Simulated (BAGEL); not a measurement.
**C2H2FGe (SMILES C#[C][GeH][F]) at UHF/STO-3G (density fitting with qzvpp-jkfit)**

What is the energy change on altering one bond length of C2H2FGe at UHF/STO-3G (density fitting with qzvpp-jkfit)? 

The results are computed with BAGEL 1.2.2.

### 1 The system as given

C2H2FGe has 6 atoms, charge 0, and is taken as a doublet. As SMILES, `C#[C][GeH][F]`. The coordinates come from a PBE0-D4/def2-TZVP relaxation.

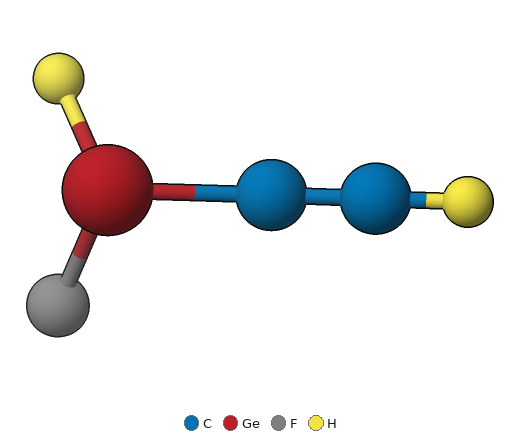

Viewed from a chosen angle; carbon blue, germanium red, fluorine grey, hydrogen yellow.

### 2 A single-point energy at UHF/STO-3G (density fitting with qzvpp-jkfit)

The input, input.json:

```json
{ "bagel": [

{
  "title": "molecule",
  "basis": "sto-3g",
  "df_basis": "qzvpp-jkfit",
  "angstrom": true,
  "geometry": [
    { "atom": "C", "xyz": [   -0.259200,    0.074500,   -1.769000 ] },
    { "atom": "C", "xyz": [    0.006200,    0.034600,   -0.591400 ] },
    { "atom": "Ge", "xyz": [    0.661100,   -0.021100,    1.180400 ] },
    { "atom": "F", "xyz": [   -0.021800,   -1.442400,    1.919600 ] },
    { "atom": "H", "xyz": [   -0.516900,    0.107000,   -2.803300 ] },
    { "atom": "H", "xyz": [    0.172500,    1.183400,    2.017600 ] }
  ]
},
{ "title": "uhf", "nopen": 1 },
{ "title": "print", "file": "orbitals.molden", "orbitals": true }

]}
```

The run is started by

```sh
BAGEL_NUM_THREADS=1 BAGEL input.json > input.out
```

Output:

```text
* using 1 threads per process

  ===============================================================
  ===============================================================

  *** Geometry ***

  { "atom" : "C", "xyz" : [     -0.489817,      0.140785,     -3.342926 ] },
  { "atom" : "C", "xyz" : [      0.011716,      0.065385,     -1.117584 ] },
  { "atom" : "Ge", "xyz" : [      1.249298,     -0.039873,      2.230633 ] },
  { "atom" : "F", "xyz" : [     -0.041196,     -2.725741,      3.627518 ] },
  { "atom" : "H", "xyz" : [     -0.976799,      0.202201,     -5.297469 ] },
  { "atom" : "H", "xyz" : [      0.325978,      2.236302,      3.812711 ] },

  Number of auxiliary basis functions:      529

  Since a DF basis is specified, we compute 2- and 3-index integrals:
    o Being stored without compression. Storage requirement is 0.005 GB

  Number of basis functions:       35
  Number of electrons      :       55

    * METHOD: MOLECULE                             0.19

  *** Open-shell HF ***

  === Nuclear Repulsion ===
   231.0575954020

      * DIIS with orbital gradients will be used.

  === UHF iteration (sto-3g) ===
      0      -2225.57680601          0.02026007           0.05
      1      -2225.64917360          0.00536872           0.05
      2      -2225.65564207          0.00216798           0.05
      3      -2225.65676102          0.00114609           0.06
      4      -2225.65722866          0.00060677           0.05
      5      -2225.65745642          0.00015768           0.05
      6      -2225.65765538          0.00008170           0.05
      7      -2225.65778362          0.00007186           0.05
      8      -2225.65811294          0.00006172           0.05
      9      -2225.65841625          0.00005782           0.05
     10      -2225.65893099          0.00005050           0.05
     11      -2225.65960985          0.00003419           0.05
     12      -2225.65976072          0.00002443           0.05
     13      -2225.66009798          0.00002368           0.05
     14      -2225.66002245          0.00001669           0.05
     15      -2225.66015547          0.00000991           0.05
     16      -2225.66020265          0.00000596           0.05
     17      -2225.66020555          0.00000396           0.05
     18      -2225.66020729          0.00000143           0.06
     19      -2225.66020708          0.00000113           0.06
     20      -2225.66020731          0.00000035           0.05
     21      -2225.66020731          0.00000020           0.06
     22      -2225.66020731          0.00000006           0.06
     23      -2225.66020731          0.00000004           0.06
     24      -2225.66020731          0.00000002           0.06
     25      -2225.66020731          0.00000001           0.05
     26      -2225.66020731          0.00000001           0.06
    * SCF iteration converged.

    * S^2 (UHF) is 0.9824

    * Permanent dipole moment:
           (   -0.475607,    -0.362887,     0.066045) a.u.

    * METHOD: UHF                                  1.57

    * METHOD: PRINT                                0.00

  ===============================================================
```

Run time: 1.9 s. Hardware: 1 thread of Arm Neoverse V2, shared host.

### 3 The distorted shape at the same level

The input, hf.json:

```json
{ "bagel" : [

{
  "title" : "molecule",
  "basis" : "sto-3g",
  "df_basis" : "qzvpp-jkfit",
  "angstrom" : "true",
  "geometry" : [
    { "atom" : "C", "xyz" : [   -0.112633,   -0.286817,   -2.020137 ] },
    { "atom" : "C", "xyz" : [    0.152767,   -0.326717,   -0.842537 ] },
    { "atom" : "Ge", "xyz" : [    0.807667,   -0.382417,    0.929263 ] },
    { "atom" : "F", "xyz" : [    0.124767,   -1.803717,    1.668463 ] },
    { "atom" : "H", "xyz" : [   -0.370333,   -0.254317,   -3.054437 ] },
    { "atom" : "H", "xyz" : [    0.172500,    1.183400,    2.017600 ] }
  ]
},
{
  "title" : "uhf",
  "nopen" : 1
},
{
  "title" : "print",
  "file" : "orbitals.molden",
  "orbitals" : "true"
}

]}
```

The run is started by

```sh
BAGEL_NUM_THREADS=1 BAGEL hf.json > hf.out
```

Output:

```text
* using 1 threads per process

  ===============================================================
  ===============================================================

  *** Geometry ***

  { "atom" : "C", "xyz" : [     -0.212846,     -0.542006,     -3.817506 ] },
  { "atom" : "C", "xyz" : [      0.288688,     -0.617406,     -1.592164 ] },
  { "atom" : "Ge", "xyz" : [      1.526269,     -0.722663,      1.756053 ] },
  { "atom" : "F", "xyz" : [      0.235775,     -3.408531,      3.152938 ] },
  { "atom" : "H", "xyz" : [     -0.699828,     -0.480589,     -5.772049 ] },
  { "atom" : "H", "xyz" : [      0.325978,      2.236302,      3.812711 ] },

  Number of auxiliary basis functions:      529

  Since a DF basis is specified, we compute 2- and 3-index integrals:
    o Being stored without compression. Storage requirement is 0.005 GB

  Number of basis functions:       35
  Number of electrons      :       55

    * METHOD: MOLECULE                             0.18

  *** Open-shell HF ***

  === Nuclear Repulsion ===
   228.1069751970

      * DIIS with orbital gradients will be used.

  === UHF iteration (sto-3g) ===
      0      -2225.49966152          0.02077203           0.06
      1      -2225.57601147          0.00624317           0.05
      2      -2225.58460667          0.00256207           0.05
      3      -2225.58624264          0.00125561           0.05
      4      -2225.58699670          0.00062446           0.05
      5      -2225.58742918          0.00021967           0.05
      6      -2225.58769633          0.00018829           0.05
      7      -2225.58789234          0.00016690           0.05
      8      -2225.58848760          0.00006059           0.05
      9      -2225.58857491          0.00004197           0.05
     10      -2225.58863786          0.00003790           0.05
     11      -2225.58868232          0.00003655           0.05
     12      -2225.58877040          0.00003555           0.05
     13      -2225.58889830          0.00003467           0.05
     14      -2225.58918592          0.00003239           0.05
     15      -2225.58958785          0.00002486           0.05
     16      -2225.58965839          0.00002374           0.05
     17      -2225.58980116          0.00003036           0.05
     18      -2225.58979448          0.00001028           0.05
     19      -2225.58980835          0.00000817           0.05
     20      -2225.58982114          0.00000287           0.05
     21      -2225.58982082          0.00000113           0.05
     22      -2225.58982109          0.00000079           0.05
     23      -2225.58982124          0.00000054           0.05
     24      -2225.58982133          0.00000020           0.05
     25      -2225.58982133          0.00000015           0.05
     26      -2225.58982132          0.00000012           0.05
     27      -2225.58982133          0.00000009           0.05
     28      -2225.58982133          0.00000007           0.05
     29      -2225.58982133          0.00000003           0.05
     30      -2225.58982133          0.00000002           0.05
     31      -2225.58982133          0.00000001           0.05
     32      -2225.58982133          0.00000001           0.05
    * SCF iteration converged.

    * S^2 (UHF) is 1.0302

    * Permanent dipole moment:
           (   -0.374954,    -0.216287,     0.172708) a.u.

    * METHOD: UHF                                  1.82

    * METHOD: PRINT                                0.00

  ===============================================================
```

Run time: 2.1 s. Hardware: 1 thread of Arm Neoverse V2, shared host.

### 4 Summary of results

Level: UHF/STO-3G (density fitting with qzvpp-jkfit).

| quantity | value |
| --- | --- |
| first shape: total energy | -2225.66021 Eh |
| first shape: dipole moment | 1.53 D |
| first shape: ⟨S²⟩ | 0.982 |
| distorted shape: total energy | -2225.58982 Eh |
| distorted shape: dipole moment | 1.18 D |
| distorted shape: ⟨S²⟩ | 1.030 |
| energy change with the Ge3–H6 bond stretched from 1.546 to 2.010 Å | 1.915 eV |

In words: With the Ge3–H6 bond stretched from 1.546 to 2.010 Å the energy rises by 1.92 eV (185 kJ/mol). The first shape isn't relaxed at this level, so the change isn't measured from a minimum. The minimal basis adds a large error of its own. ⟨S²⟩ (first shape) is 0.98 where a pure doublet has 0.75: the reference is spin-contaminated. ⟨S²⟩ (distorted shape) is 1.03 where a pure doublet has 0.75: the reference is spin-contaminated.
